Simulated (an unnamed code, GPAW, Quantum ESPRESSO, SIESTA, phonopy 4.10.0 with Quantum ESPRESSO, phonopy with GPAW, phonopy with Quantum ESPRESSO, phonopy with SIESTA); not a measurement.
# LaSc3 (Pm-3m): frozen phonons in the unit cell

Aim: the zone-centre modes of LaSc3 (Pm-3m) from the forces on displaced atoms, in more than one program.

Program: Quantum ESPRESSO 7.5. Level of theory: DFT PBEsol, plane waves, GBRV ultrasoft pseudopotentials (first level). Results are calculated unless marked as measured.

The structure was built from a prototype and need not be the compound's stable phase.

### Step 1. Starting point

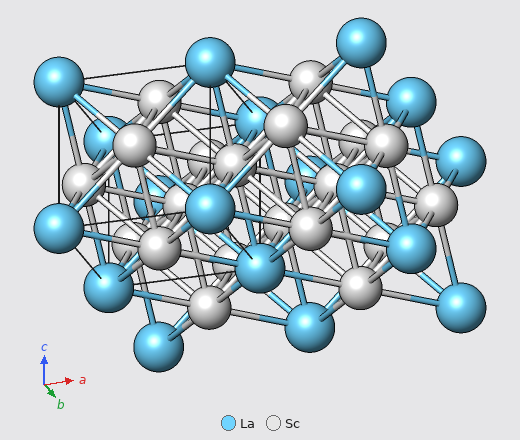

The starting structure, seen from a free direction (lanthanum blue, scandium white). 2×2×1 cells are drawn. Some periodic images of atoms are drawn too.

### Step 2. A first look

A cheap run with smearing and empty bands tells whether the crystal has a gap, which sets the smearing width and the k meshes later on.

This step: DFT PBEsol, scalar-relativistic, plane waves, PAW; PAW set soft_1 (unnamed code).

File input.yaml:

```yaml
crystal:
  lattice:
    - [4.75513756, 0.0, 0.0]
    - [0.0, 4.75513756, 0.0]
    - [0.0, 0.0, 4.75513756]
  atoms:
    - { symbol: La, position: [0.0, 0.0, 0.0] }
    - { symbol: Sc, position: [0.0, 0.5, 0.5] }
    - { symbol: Sc, position: [0.5, 0.0, 0.5] }
    - { symbol: Sc, position: [0.5, 0.5, 0.0] }
kpoints:
  mp_grid: { grid: [4, 4, 4] }
hamiltonian:
  xc: pbesol
  pseudopotentials: { kind: paw, paw: { folder: soft_1 }, xc_functional: pbe }
scf:
  occupations: { method: gaussian, width: 0.1 }
output:
  forces: true
  stress: true
  eigenvalues: true
```

Command:

```
$ dft run input.yaml --threads 4 --pin off --max-ram 9216MiB --backend cpu --events-out ev --progress --plain --runs-dir out
```

Numbers of over 12 decimals in the logs are rounded to 6 here.

The program printed:

```text
Engine: dft, aarch64-unknown-linux-gnu
Pseudopotentials: kind: paw
Pseudopotential: La, paw, valence charge 11, recommended cutoff 420 eV (normal), soft_1/La.paw
Pseudopotential: Sc, paw, valence charge 11, recommended cutoff 420 eV (normal), soft_1/Sc.paw
Functional definition: PBEsol
  exchange = pbesol_x
  correlation = pbesol_c
Crystal: 4 atoms, lattice volume = 107.520 Å³
Basis set: ecut = 420 eV, 2103 PW (Γ), exchange–correlation on 64×64×64 points (8 copies of the dense FFT grid, shifted against one another)
Bands: 27, of which v1, the nominal top of the filled ones, is band 22 counted from 1 (21 counted from 0)
Symmetry: 48 space group operations
Space group: Pm-3m (ITA 221), of the structure as read, at distance tolerance 4.8e-5 Å
k-points: 10 of 64
Non-local potential: La, projectors of the file, l = 0: 3, l = 1: 2, l = 2: 2, l = 3: 3
[...]
Σ components = -12495.256681   (vs F -12495.256681, Δ=0.00e0)
--- Forces (eV/Å), atoms counted from 1 ---
  atom   1  La    -0.00000000     0.00000000     0.00000000
  atom   2  Sc     0.00000000    -0.00000000    -0.00000000
  atom   3  Sc     0.00000000    -0.00000000    -0.00000000
  atom   4  Sc     0.00000000    -0.00000000     0.00000000
  max |Σ_I F_I| component: 4.59e-29 eV/Å
--- Stress (GPa, compression-positive) ---
       -1.017341       0.000000       0.000000
        0.000000      -1.017341       0.000000
        0.000000       0.000000      -1.017341
  P = ⅓ Tr σ = -1.0173 GPa (-10.173 kbar)
--- Band table (eV; the first three rows and the last of 10) ---
  k-point 0: bands = [... 18 lower, 7.9502, 8.9584, 9.1276, 9.1276, 9.1276, 11.4770, 11.4770, 11.4770, ... 1 higher]
  k-point 1: bands = [... 18 lower, 8.3089, 9.1302, 9.3823, 9.3908, 9.3908, 10.9706, 11.3453, 11.3453, ... 1 higher]
  k-point 2: bands = [... 18 lower, 8.8076, 9.6815, 9.8870, 9.8870, 10.0365, 10.1240, 10.5866, 10.5866, ... 1 higher]
  k-point 9: bands = [... 18 lower, 7.8171, 9.2541, 9.9070, 11.2392, 11.2392, 11.2392, 11.4035, 11.4035, ... 1 higher]
[key lines of the parts left out:]
SCF converged after 8 iterations
Free energy (F): -12495.256681 eV
Fermi energy:    9.955876 eV
```

The job ended after 0.69 s (4 threads of Arm Neoverse V2, shared host; peak memory 0.41 GiB).

Numbers from this step:

```yaml
pressure: -1.017 GPa
volume_per_atom: 26.88 Å³
gap_on_the_k_mesh: 0 eV
```

No gap opens on this mesh, so smearing is kept; the start stands at -1.0 GPa.

### Step 3. The level's own cell, Quantum ESPRESSO PBEsol

A level has its own equilibrium cell, which is sought here; levels that aren't relaxed below take the first one's cell. Plane waves with GBRV ultrasoft potentials: the basis doesn't move with the atoms and converges with the cutoff.

This step: DFT PBEsol, plane waves, GBRV ultrasoft pseudopotentials (Quantum ESPRESSO 7.5).

File relax.py:

```python
import os
import numpy as np
from ase.io import read, write
from ase.calculators.espresso import Espresso, EspressoProfile
from ase.constraints import FixSymmetry
from ase.optimize import BFGS
from ase.filters import FrechetCellFilter

def calculator(label):
    return Espresso(profile=EspressoProfile(command='mpirun -n 4 pw.x -nk 4', pseudo_dir=os.path.abspath('pseudo')), directory=label,
                    pseudopotentials={'La': 'La.upf', 'Sc': 'Sc.upf'}, kpts=(10, 10, 10),
                    input_data=dict(ecutwfc=54.0, ecutrho=324.0, occupations='smearing', smearing='fd', degauss=0.00735, conv_thr=1e-10,
                                    mixing_beta=0.7, electron_maxstep=200, tprnfor=True, tstress=True, disk_io='none'))

atoms = read('POSCAR')
atoms.set_constraint(FixSymmetry(atoms, symprec=1e-3))
atoms.calc = calculator('relax')
opt = BFGS(FrechetCellFilter(atoms), trajectory='relax.traj')
if not opt.run(fmax=0.002, steps=80):
    raise RuntimeError('relaxation not converged')
print('cell', atoms.cell.cellpar().round(4), 'volume per atom', round(atoms.get_volume() / len(atoms), 4))
```

File POSCAR:

```
La Sc
 1.0000000000000000
     4.7551375599999997    0.0000000000000000    0.0000000000000000
     0.0000000000000000    4.7551375599999997    0.0000000000000000
     0.0000000000000000    0.0000000000000000    4.7551375599999997
 La  Sc 
   1   3
Direct
  0.0000000000000000  0.0000000000000000  0.0000000000000000
  0.0000000000000000  0.4999999999999999  0.4999999999999999
  0.4999999999999999  0.0000000000000000  0.4999999999999999
  0.4999999999999999  0.4999999999999999  0.0000000000000000
```

Command:

```
$ python relax.py
```

The program printed:

```text
[clock times left out]
Step          Energy          fmax
BFGS:    0    -5236.857036        0.153436
BFGS:    1    -5236.857978        0.141308
BFGS:    2    -5236.863087        0.000701
cell [ 4.7223  4.7223  4.7223 90.     90.     90.    ] volume per atom 26.3267
```

Step by step:

```csv
step,energy less that of the first step (eV),volume (Å³)
1,0.0000,107.52
2,-0.0009,107.34
3,-0.0061,105.31
```

```csv
"conventional cell, symmetrised",before,after,change
a (Å),4.755,4.722,-0.7 %
b (Å),4.755,4.722,-0.7 %
c (Å),4.755,4.722,-0.7 %
volume (Å³/atom),26.88,26.33,-2.1 %
```

Final coordinates:

```cif
data_structure
_symmetry_space_group_name_H-M 'P 1'
_symmetry_Int_Tables_number 1
_cell_length_a 4.7223
_cell_length_b 4.7223
_cell_length_c 4.7223
_cell_angle_alpha 90.000
_cell_angle_beta 90.000
_cell_angle_gamma 90.000
_cell_volume 105.31
loop_
_atom_site_label
_atom_site_type_symbol
_atom_site_fract_x
_atom_site_fract_y
_atom_site_fract_z
_atom_site_occupancy
La1 La 0.00000 0.00000 0.00000 1
Sc2 Sc 0.00000 0.50000 0.50000 1
Sc3 Sc 0.50000 0.00000 0.50000 1
Sc4 Sc 0.50000 0.50000 0.00000 1
```

Worked out from the results:

```
volume per atom : 26.33 Å³
```

The cutoff is raised for this step, since the stress converges more slowly than the forces and a low one would shrink the cell.

### Step 4. Forces on displaced atoms, Quantum ESPRESSO PBEsol (own cell)

At the zone centre all cells move alike, so single atoms of the unit cell are moved, by 0.02 Å along the few directions that symmetry leaves unlike.

File forces.py:

```python
import os
import numpy as np
from ase.io import read, write
from ase.calculators.espresso import Espresso, EspressoProfile
from glob import glob

def calculator(label):
    return Espresso(profile=EspressoProfile(command='mpirun -n 4 pw.x -nk 4', pseudo_dir=os.path.abspath('pseudo')), directory=label,
                    pseudopotentials={'La': 'La.upf', 'Sc': 'Sc.upf'}, kpts=(10, 10, 10),
                    input_data=dict(ecutwfc=40.0, ecutrho=240.0, occupations='smearing', smearing='fd', degauss=0.00735, conv_thr=1e-10,
                                    mixing_beta=0.7, electron_maxstep=200, tprnfor=True, tstress=False, disk_io='none'))

forces = []
for name in sorted(glob('POSCAR-*')):
    atoms = read(name, format='vasp')
    atoms.calc = calculator(name.replace('POSCAR', 'disp'))
    forces.append(atoms.get_forces())
    print(name, 'energy', round(atoms.get_potential_energy(), 6), 'eV  largest force', round(float(abs(forces[-1]).max()), 5), 'eV/A', flush=True)
np.save('forces.npy', np.array(forces))
```

File POSCAR:

```
La Sc
 1.0000000000000000
     4.7222860000000004    0.0000000000000000    0.0000000000000000
     0.0000000000000000    4.7222860000000004    0.0000000000000000
     0.0000000000000000    0.0000000000000000    4.7222860000000004
 La  Sc 
   1   3
Direct
  0.0000000000000000  0.0000000000000000  0.0000000000000000
  0.0000000000000000  0.5000000000000000  0.5000000000000000
  0.5000000000000000  0.0000000000000000  0.5000000000000000
  0.5000000000000000  0.5000000000000000  0.0000000000000000
```

File displace.py:

```python
import phonopy
from phonopy.interface.calculator import read_crystal_structure, write_supercells_with_displacements

cell, info = read_crystal_structure('POSCAR', interface_mode='vasp')
ph = phonopy.Phonopy(cell, supercell_matrix=[1, 1, 1], primitive_matrix='P')
ph.generate_displacements(distance=0.02)
write_supercells_with_displacements('vasp', ph.supercell, ph.supercells_with_displacements)
ph.save('phonopy_disp.yaml')
print(len(ph.supercells_with_displacements), 'displaced supercells of', len(ph.supercell), 'atoms')
```

Command:

```
$ python displace.py
$ python forces.py
```

The program printed:

```text
POSCAR-001 energy -5236.851068 eV  largest force 0.06379 eV/A
POSCAR-002 energy -5236.851007 eV  largest force 0.05345 eV/A
```

The largest force components lie between 0.053 and 0.064 eV/Å. The forces are taken at 40 Ry, well under the cutoff of the relaxation, so they carry a larger basis error.

### Step 5. From forces to phonons, Quantum ESPRESSO PBEsol (own cell)

Forces over shifts give the constants, symmetry fills in the rest, and the drift of the forces is removed so that the acoustic modes vanish at Γ.

File phonons.py:

```python
import numpy as np
import phonopy

ph = phonopy.load('phonopy_disp.yaml', produce_fc=False, is_nac=False)
f = np.load('forces.npy')
ph.forces = f - f.mean(axis=1, keepdims=True)
ph.produce_force_constants()
ph.symmetrize_force_constants()
ph.run_qpoints([[0, 0, 0]])
print('THz', np.round(ph.qpoints.frequencies[0], 3))
ph.set_irreps([0, 0, 0], degeneracy_tolerance=0.05)
ph.show_irreps()
```

Command:

```
$ python phonons.py
```

The program printed:

```text
THz [-0.     0.     0.     3.375  3.375  3.375  4.824  4.824  4.824  5.425
  5.425  5.425]

-------------------------------
  Irreducible representations
-------------------------------
q-point: [0. 0. 0.]
Point group: m-3m
Point group at q-point: m-3m

Original rotation matrices:

     1         2         3         4         5         6
 --------  --------  --------  --------  --------  --------
  1  0  0  -1  0  0   0 -1  0   0  1  0  -1  0  0   1  0  0
  0  1  0   0 -1  0   1  0  0  -1  0  0   0 -1  0   0  1  0
  0  0  1   0  0 -1   0  0  1   0  0 -1   0  0  1   0  0 -1

     7         8         9        10        11        12
 --------  --------  --------  --------  --------  --------
  0  1  0   0 -1  0   1  0  0  -1  0  0   0 -1  0   0  1  0
 -1  0  0   1  0  0   0 -1  0   0  1  0  -1  0  0   1  0  0
  0  0  1   0  0 -1   0  0 -1   0  0  1   0  0 -1   0  0  1

    13        14        15        16        17        18
 --------  --------  --------  --------  --------  --------
 -1  0  0   1  0  0   0  1  0   0 -1  0   0  0  1   0  0 -1
  0  1  0   0 -1  0   1  0  0  -1  0  0   1  0  0  -1  0  0
  0  0 -1   0  0  1   0  0 -1   0  0  1   0  1  0   0 -1  0

    19        20        21        22        23        24
 --------  --------  --------  --------  --------  --------
  0  0  1   0  0 -1   0  0  1   0  0 -1   0  0  1   0  0 -1
  0 -1  0   0  1  0  -1  0  0   1  0  0   0  1  0   0 -1  0
  1  0  0  -1  0  0   0 -1  0   0  1  0  -1  0  0   1  0  0

    25        26        27        28        29        30
 --------  --------  --------  --------  --------  --------
  0  0 -1   0  0  1   0  0 -1   0  0  1   0  0 -1   0  0  1
  1  0  0  -1  0  0   0 -1  0   0  1  0  -1  0  0   1  0  0
  0 -1  0   0  1  0  -1  0  0   1  0  0   0  1  0   0 -1  0

    31        32        33        34        35        36
 --------  --------  --------  --------  --------  --------
  0  0 -1   0  0  1   0  1  0   0 -1  0   1  0  0  -1  0  0
[...]
37        38        39        40        41        42
 --------  --------  --------  --------  --------  --------
[...]
43        44        45        46        47        48
 --------  --------  --------  --------  --------  --------
[...]
Transformation matrix:

 1.000  0.000  0.000
 0.000  1.000  0.000
 0.000  0.000  1.000

Rotation matrices after transformation matrix:

     E         i        C4        S4       C4^2       sgh
 --------  --------  --------  --------  --------  --------
[...]
C4        S4       C4^2       sgh       C2        sgd
 --------  --------  --------  --------  --------  --------
[...]
C4^2       sgh       C2        sgd       C3        S6
 --------  --------  --------  --------  --------  --------
[...]
C2        sgd       C3        S6        C4        S4
 --------  --------  --------  --------  --------  --------
[...]
C3        S6        C2        sgd       C3        S6
 --------  --------  --------  --------  --------  --------
[...]
C4        S4        C3        S6        C4        S4
 --------  --------  --------  --------  --------  --------
[...]
0  1  0   0 -1  0   0  0  1   0  0 -1   0  0  1   0  0 -1
  1  0  0  -1  0  0   1  0  0  -1  0  0   0 -1  0   0  1  0

    C3        S6        C2        sgd       C3        S6
 --------  --------  --------  --------  --------  --------
  0 -1  0   0  1  0  -1  0  0   1  0  0   0 -1  0   0  1  0
  0  0  1   0  0 -1   0  0  1   0  0 -1   0  0 -1   0  0  1
 -1  0  0   1  0  0   0  1  0   0 -1  0   1  0  0  -1  0  0

    C2        sgd       C3        S6        C4        S4
 --------  --------  --------  --------  --------  --------
 -1  0  0   1  0  0   0  1  0   0 -1  0   1  0  0  -1  0  0
  0  0 -1   0  0  1   0  0 -1   0  0  1   0  0 -1   0  0  1
  0 -1  0   0  1  0  -1  0  0   1  0  0   0  1  0   0 -1  0

Character table:

  1 (  -0.000): T1u
    ( 3,   0.0) ( 3, 180.0) ( 1,   0.0) ( 1, 180.0) ( 1, 180.0) ( 1,   0.0)
    ( 1,   0.0) ( 1, 180.0) ( 1, 180.0) ( 1,   0.0) ( 1, 180.0) ( 1,   0.0)
    ( 1, 180.0) ( 1,   0.0) ( 1, 180.0) ( 1,   0.0) ( 0,   0.0) ( 0,   0.0)
    ( 1, 180.0) ( 1,   0.0) ( 0,   0.0) ( 0,   0.0) ( 1,   0.0) ( 1, 180.0)
    ( 0,   0.0) ( 0,   0.0) ( 1, 180.0) ( 1,   0.0) ( 0,   0.0) ( 0,   0.0)
    ( 1,   0.0) ( 1, 180.0) ( 0,   0.0) ( 0,   0.0) ( 1,   0.0) ( 1, 180.0)
    ( 0,   0.0) ( 0,   0.0) ( 1, 180.0) ( 1,   0.0) ( 0,   0.0) ( 0,   0.0)
    ( 1, 180.0) ( 1,   0.0) ( 0,   0.0) ( 0,   0.0) ( 1,   0.0) ( 1, 180.0)

  4 (   3.375): T1u
    ( 3,   0.0) ( 3, 180.0) ( 1,   0.0) ( 1, 180.0) ( 1, 180.0) ( 1,   0.0)
    ( 1,   0.0) ( 1, 180.0) ( 1, 180.0) ( 1,   0.0) ( 1, 180.0) ( 1,   0.0)
    ( 1, 180.0) ( 1,   0.0) ( 1, 180.0) ( 1,   0.0) ( 0,   0.0) ( 0,   0.0)
    ( 1, 180.0) ( 1,   0.0) ( 0,   0.0) ( 0,   0.0) ( 1,   0.0) ( 1, 180.0)
    ( 0,   0.0) ( 0,   0.0) ( 1, 180.0) ( 1,   0.0) ( 0,   0.0) ( 0,   0.0)
    ( 1,   0.0) ( 1, 180.0) ( 0,   0.0) ( 0,   0.0) ( 1,   0.0) ( 1, 180.0)
    ( 0,   0.0) ( 0,   0.0) ( 1, 180.0) ( 1,   0.0) ( 0,   0.0) ( 0,   0.0)
    ( 1, 180.0) ( 1,   0.0) ( 0,   0.0) ( 0,   0.0) ( 1,   0.0) ( 1, 180.0)

  7 (   4.824): T1u
[...]
10 (   5.425): T2u
    ( 3,   0.0) ( 3, 180.0) ( 1, 180.0) ( 1,   0.0) ( 1, 180.0) ( 1,   0.0)
    ( 1, 180.0) ( 1,   0.0) ( 1, 180.0) ( 1,   0.0) ( 1,   0.0) ( 1, 180.0)
    ( 1, 180.0) ( 1,   0.0) ( 1,   0.0) ( 1, 180.0) ( 0,   0.0) ( 0,   0.0)
    ( 1,   0.0) ( 1, 180.0) ( 0,   0.0) ( 0,   0.0) ( 1, 180.0) ( 1,   0.0)
    ( 0,   0.0) ( 0,   0.0) ( 1,   0.0) ( 1, 180.0) ( 0,   0.0) ( 0,   0.0)
    ( 1, 180.0) ( 1,   0.0) ( 0,   0.0) ( 0,   0.0) ( 1, 180.0) ( 1,   0.0)
    ( 0,   0.0) ( 0,   0.0) ( 1,   0.0) ( 1, 180.0) ( 0,   0.0) ( 0,   0.0)
    ( 1,   0.0) ( 1, 180.0) ( 0,   0.0) ( 0,   0.0) ( 1, 180.0) ( 1,   0.0)
```

Worked out from the results:

```
highest optical zone-centre mode (no LO-TO term) : 180.9 cm⁻¹
lowest optical zone-centre mode                  : 112.6 cm⁻¹
```

No LO-TO term; unit eigenvectors of the mass-weighted matrix. The modes at Γ (shares of kinetic energy by element, %):

```csv
mode,frequency (cm⁻¹),symmetry,La %,Sc %
1,0.0,T1u,51,49
2,0.0,T1u,51,49
3,0.0,T1u,51,49
4,112.6,T1u,49,51
5,112.6,T1u,49,51
6,112.6,T1u,49,51
7,160.9,T1u,0,100
8,160.9,T1u,0,100
9,160.9,T1u,0,100
10,180.9,T2u,0,100
11,180.9,T2u,0,100
12,180.9,T2u,0,100
```

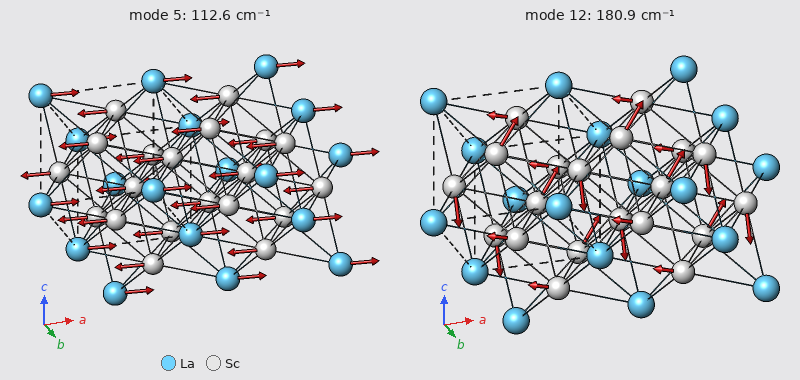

Displacement patterns of modes 5 and 12 at Γ; arrows are exaggerated. 2×2×1 cells are drawn. Some periodic images of atoms are drawn too.

The lowest optical mode at Γ lies at 113 cm⁻¹.

### Step 6. The level's own cell, GPAW LDA

A level has its own equilibrium cell, which is sought here; levels that aren't relaxed below take the first one's cell. Plane waves don't move with the atoms and converge with the cutoff; the PAW setups add fixed atomic parts.

This step: DFT LDA, scalar-relativistic, plane waves, GPAW PAW setups (GPAW 26.7.0).

File relax.py:

```python
import os
import numpy as np
from ase.io import read, write
from gpaw import GPAW, PW, FermiDirac
from ase.constraints import FixSymmetry
from ase.optimize import BFGS
from ase.filters import FrechetCellFilter

def calculator(label):
    return GPAW(mode=PW(650), xc='LDA', kpts={'size': (10, 10, 10), 'gamma': True}, occupations=FermiDirac(0.1),
                convergence={'forces': 1e-4, 'density': 1e-7}, maxiter=200, txt=label + '.txt')

atoms = read('POSCAR')
atoms.set_constraint(FixSymmetry(atoms, symprec=1e-3))
atoms.calc = calculator('relax')
opt = BFGS(FrechetCellFilter(atoms), trajectory='relax.traj')
if not opt.run(fmax=0.002, steps=80):
    raise RuntimeError('relaxation not converged')
print('cell', atoms.cell.cellpar().round(4), 'volume per atom', round(atoms.get_volume() / len(atoms), 4))
```

POSCAR is that of step 4.

Command:

```
$ mpirun -n 4 gpaw python relax.py
```

The program printed:

```text
[clock times left out]
Step          Energy          fmax
BFGS:    0      -20.760165        0.366909
BFGS:    1      -20.765675        0.338663
BFGS:    2      -20.796530        0.009677
BFGS:    3      -20.796567        0.000275
cell [ 4.6446  4.6446  4.6446 90.     90.     90.    ] volume per atom 25.0489
cell [ 4.6446  4.6446  4.6446 90.     90.     90.    ] volume per atom 25.0489
cell [ 4.6446  4.6446  4.6446 90.     90.     90.    ] volume per atom 25.0489
cell [ 4.6446  4.6446  4.6446 90.     90.     90.    ] volume per atom 25.0489
```

Relaxation path:

```csv
step,energy less that of the first step (eV),volume (Å³)
1,0.0000,105.31
2,-0.0055,104.89
3,-0.0364,100.06
4,-0.0364,100.20
```

```csv
"conventional cell, symmetrised",before,after,change
a (Å),4.722,4.645,-1.6 %
b (Å),4.722,4.645,-1.6 %
c (Å),4.722,4.645,-1.6 %
volume (Å³/atom),26.33,25.05,-4.9 %
```

The relaxed structure:

```xyz
4
Lattice="4.6446 0.0000 0.0000 0.0000 4.6446 0.0000 0.0000 0.0000 4.6446" Properties=species:S:1:pos:R:3 pbc="T T T"
La    0.0000    0.0000    0.0000
Sc    0.0000    2.3223    2.3223
Sc    2.3223    0.0000    2.3223
Sc    2.3223    2.3223    0.0000
```

Worked out from the results:

```
volume per atom : 25.05 Å³
```

Its volume is 4.9 % below that of the first level. The cutoff is raised for this step, since the stress converges more slowly than the forces and a low one would shrink the cell.

### Step 7. Displaced cells, GPAW LDA (own cell)

File forces.py:

```python
import os
import numpy as np
from ase.io import read, write
from gpaw import GPAW, PW, FermiDirac
from glob import glob
from ase.parallel import parprint, world

def calculator(label):
    return GPAW(mode=PW(600), xc='LDA', kpts={'size': (10, 10, 10), 'gamma': True}, occupations=FermiDirac(0.1),
                convergence={'forces': 1e-4, 'density': 1e-7}, maxiter=200, txt=label + '.txt')

forces = []
for name in sorted(glob('POSCAR-*')):
    atoms = read(name, format='vasp')
    atoms.calc = calculator(name.replace('POSCAR', 'disp'))
    forces.append(atoms.get_forces())
    parprint(name, 'energy', round(atoms.get_potential_energy(), 6), 'eV  largest force', round(float(abs(forces[-1]).max()), 5), 'eV/A', flush=True)
if world.rank == 0:
    np.save('forces.npy', np.array(forces))
```

File POSCAR:

```
La Sc
 1.0000000000000000
     4.6446121000000007    0.0000000000000000    0.0000000000000000
     0.0000000000000000    4.6446121000000007    0.0000000000000000
     0.0000000000000000    0.0000000000000000    4.6446121000000007
 La  Sc 
   1   3
Direct
  0.0000000000000000  0.0000000000000000  0.0000000000000000
  0.0000000000000000  0.5000000000000000  0.5000000000000000
  0.5000000000000000  0.0000000000000000  0.5000000000000000
  0.5000000000000000  0.5000000000000000  0.0000000000000000
```

displace.py is that of step 4.

Command:

```
$ python displace.py
$ mpirun -n 4 gpaw python forces.py
```

The program printed:

```text
POSCAR-001 energy -20.683093 eV  largest force 0.05769 eV/A
POSCAR-002 energy -20.682936 eV  largest force 0.05306 eV/A
```

Worked out from the results:

```yaml
net_force_left_over_by_displaced_cell: 0, 0 eV/Å
```

The largest force components lie between 0.053 and 0.058 eV/Å.

(Part 1 of 2 ends here.)

[Host names and launcher messages were left out of these logs when they were recorded.]

[Logs are printed without paths, hosts, clocks, repeated set-up lines and the standing remarks that a program may print on its own settings, such as how far it seeks lower states.]

[Hosts, paths, dates, database ids (printed as entryN), source tags and the programs' standing remarks are cut or masked in the printed files.]
